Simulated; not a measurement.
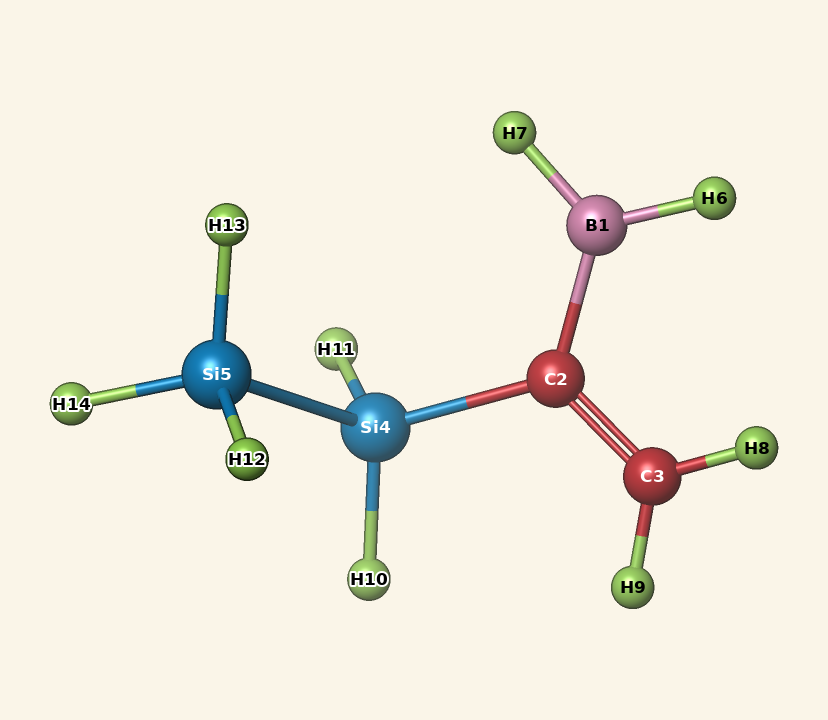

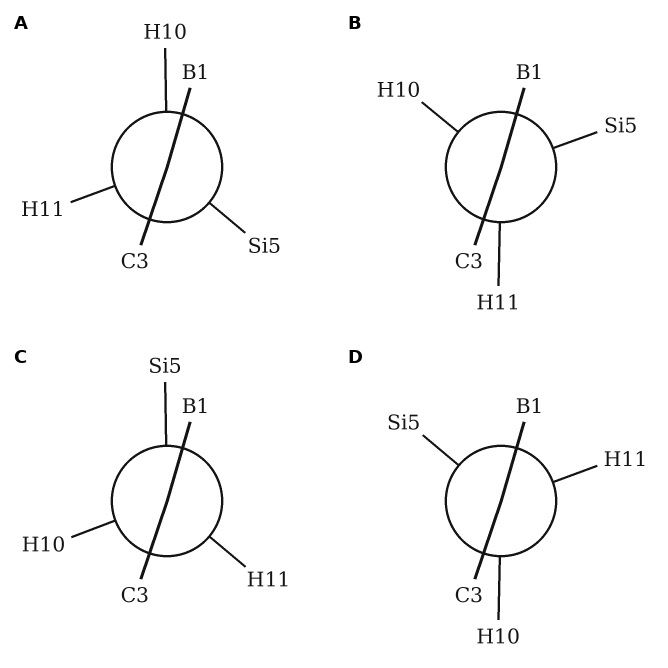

Distant atoms are faded towards the background colour. Bonds that would overlap in a projection are set slightly apart. The geometry was computed by an optimisation with PBE0-D4/def2-TZVP. No frequency run is at hand to confirm it as a minimum.

Which Newman projection shows the view along C2–Si4, with C2 in front?

Answer. D. The torsion angle C3–C2–Si4–Si5 is 112°, anticlinal.

The PBE0-D4/def2-TZVP relaxation behind this (14 atoms in its input) took 49 s of wall time on 4 threads of Arm Neoverse V1. The host was shared, and the program was a development build.
